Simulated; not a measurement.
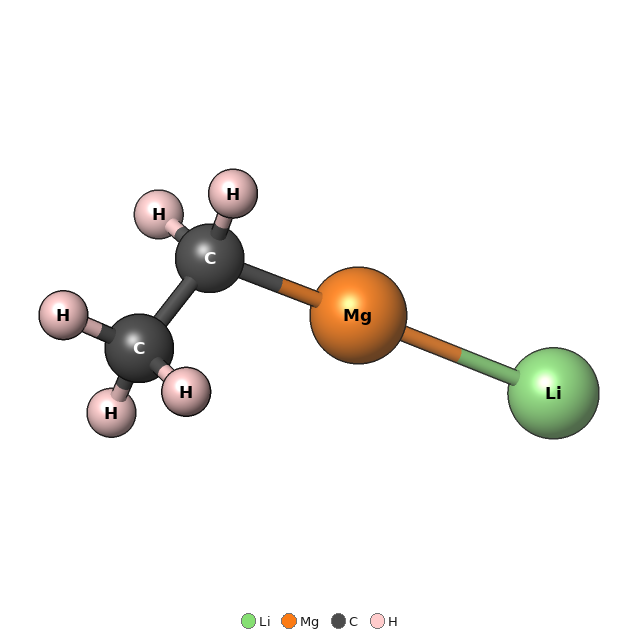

Computed geometry: PBE0-D4/def2-TZVP optimisation. No frequency run is at hand to confirm it as a minimum. Method: RKS PBE0-D4/def2-TZVPP.

What does the calculation give?

The species is C₂H₅LiMg (`[Li][Mg][CH2]C`).
- HOMO energy (Kohn–Sham orbital): −4.40 eV
- LUMO energy (Kohn–Sham orbital): −1.35 eV
- HOMO–LUMO gap: 3.05 eV
- dispersion correction: −10.8 kJ/mol

Timing: the PBE0-D4/def2-TZVPP run behind this (9 atoms in its input) took 2.7 s on 2 threads of Arm Neoverse V1. The host was shared, so the time is rough. The program was a development build.
